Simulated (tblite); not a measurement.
## Run report: C7H12AlN, frequency calculation

- system: C7H12AlN
- method: GFN2-xTB harmonic vibrations, gas phase (tblite 0.8.0)

It belongs to a series of runs on one base structure; here: H on Al replaced by NHCH3.

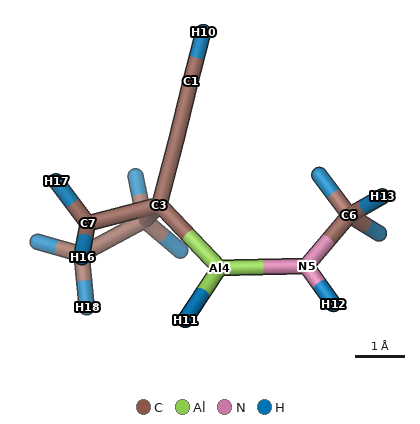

*The input geometry (stick view, seen at a tilt; atoms are numbered from 1 in the order of the input). Sticks mark near contacts.*

Bond lengths as drawn: Al–C 2.03 Å, Al–H 1.54 Å, Al–N 1.78 Å, C–C 1.20 to 1.56 Å, C–H 1.05 to 1.10 Å, C–N 1.46 Å and H–N 1.02 Å.

Input:
```
{"job": {"kind": "ir", "xc": "GFN2-xTB", "basis": "xTB"}, "charge": 0, "multiplicity": 1}
C     -0.340571     1.690153     2.210456
C     -0.487542     0.864431     1.351115
C     -0.702699    -0.092995     0.298143
Al     0.967839    -1.171273    -0.106799
N      2.559332    -0.450533    -0.460602
C      3.026506     0.923872    -0.273268
C     -1.875057    -1.087125     0.522088
C     -2.399924    -0.739204    -0.874307
C     -1.472745     0.477832    -0.929237
H     -0.190869     2.397515     2.971046
H      0.790116    -2.700541    -0.103565
H      3.311105    -1.021954    -0.837697
H      3.868611     0.966474     0.423993
H      3.339730     1.373831    -1.220464
H      2.208022     1.514369     0.138334
H     -1.582095    -2.134231     0.667413
H     -2.544799    -0.789656     1.328338
H     -2.131424    -1.494915    -1.613369
H     -3.466343    -0.531514    -0.949398
H     -1.986087     1.410654    -0.693852
H     -0.900026     0.611755    -1.848840
```

The first line tells a small driver script what to run in tblite; the rest is the geometry in Å.

Launch command:
```bash
OMP_NUM_THREADS=1 python <driver script> task.json out
```

What the program printed:
```
mode    cm-1     km/mol
  1      17.7      0.29
  2      35.9      0.99
  3      58.2      0.05
  4      72.5      1.41
  5      91.5      0.90
  6     134.9      0.42
  7     155.3      0.09
  8     188.6      0.84
  9     209.9      0.73
 10     246.5     19.77
 11     365.9     14.51
 12     414.8     97.57
 13     452.9     21.23
 14     475.9      9.53
 15     510.5     84.84
 16     567.9    133.71
 17     610.8     14.78
 18     657.3     13.33
 19     669.4     17.91
 20     744.2    279.03
 21     808.6     10.85
 22     839.4      0.71
 23     884.9      4.25
 24    1004.7      2.18
 25    1008.7     25.69
 26    1030.2      3.86
 27    1040.8      0.09
 28    1044.7      1.43
 29    1100.0     13.37
 30    1103.1      1.91
 31    1106.4     61.51
 32    1155.3     11.14
 33    1183.8      0.35
 34    1185.0      0.60
 35    1229.5      0.24
 36    1248.5      1.05
 37    1263.3      0.26
 38    1311.0     27.20
 39    1412.9      0.80
 40    1457.9      0.43
 41    1470.4      0.01
 42    1484.6      3.83
 43    1488.2      0.43
 44    1496.6      2.20
 45    1796.0    394.98
 46    2249.1     43.67
 47    2887.7     29.55
 48    2921.2     55.45
 49    2943.9     78.23
 50    2949.5     31.66
 51    2977.3      6.96
 52    2985.8     44.79
 53    2991.2     56.62
 54    2999.2     26.62
 55    3001.5     80.38
 56    3328.4      6.68
 57    3385.7      1.20
```

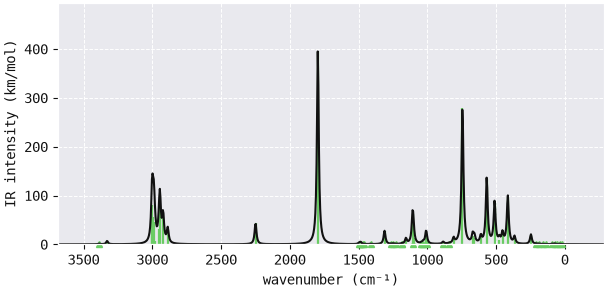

*Harmonic infrared spectrum, unscaled: sticks (degenerate modes added up, dark ones marked on the axis) with a Lorentzian envelope of 16 cm⁻¹ full width, scaled to the tallest stick.*

57 modes from 18 to 3386 cm⁻¹, none imaginary. The strongest line is at 1796 cm⁻¹ (395 km/mol).

Results in brief:

| quantity | value |
| --- | --- |
| outcome | converged |
| total energy | −680.5349 eV |
| zero-point energy | 103.5810 kcal/mol |
| hardware | 1 CPU thread, shared host |
| wall time | 1.6 s |
| peak memory | 0.18 GiB |

Hardware: one thread of Arm Neoverse N1. The machine was shared with other jobs.
